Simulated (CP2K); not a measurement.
# Carbon tetrachloride: C 1s absorption

Carbon tetrachloride (CCl₄) as a free molecule: its C 1s excitations, computed by linear-response time-dependent DFT in CP2K (PBE with 45 % exact exchange, aug-pc-1 basis) at a relaxed geometry; the core level is corrected by the GW2X method. Each line is drawn as a Gaussian of 0.5 eV full width. The dashed line marks the ionisation threshold.

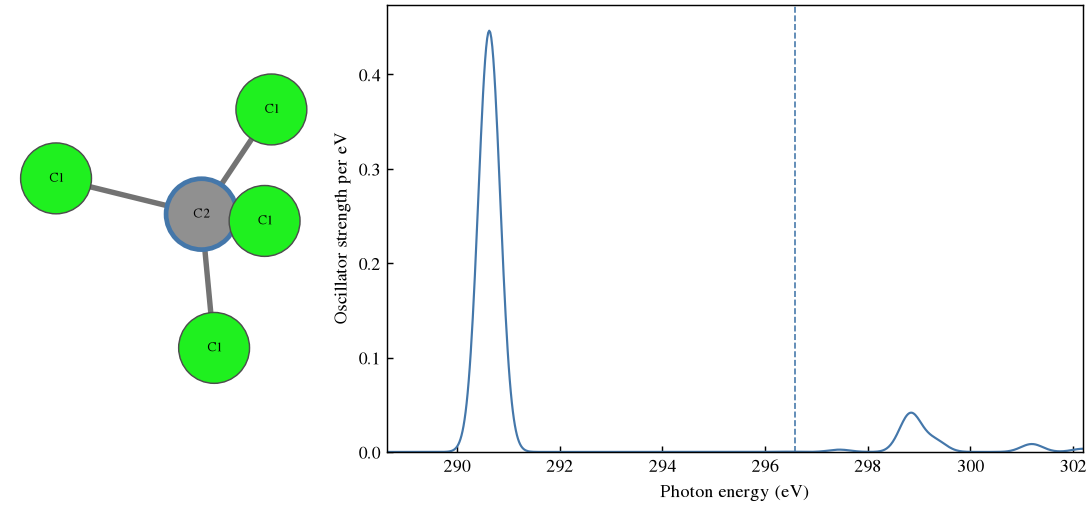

The first maximum lies at 290.6 eV, 6.0 eV below the threshold at 296.6 eV. C 1s lines computed in this way lie anywhere from about right to 2.5 eV too high, depending on the molecule; vibrations are left out. Past the threshold the finite basis replaces the continuum by separate lines, which shouldn't be read one by one.

Run time: 27 s on 2 threads of Arm Neoverse V1, shared host (CP2K, core-level spectrum, PBEh(45%), all-electron, CCl4, 5 atoms, basis aug-pc-1).
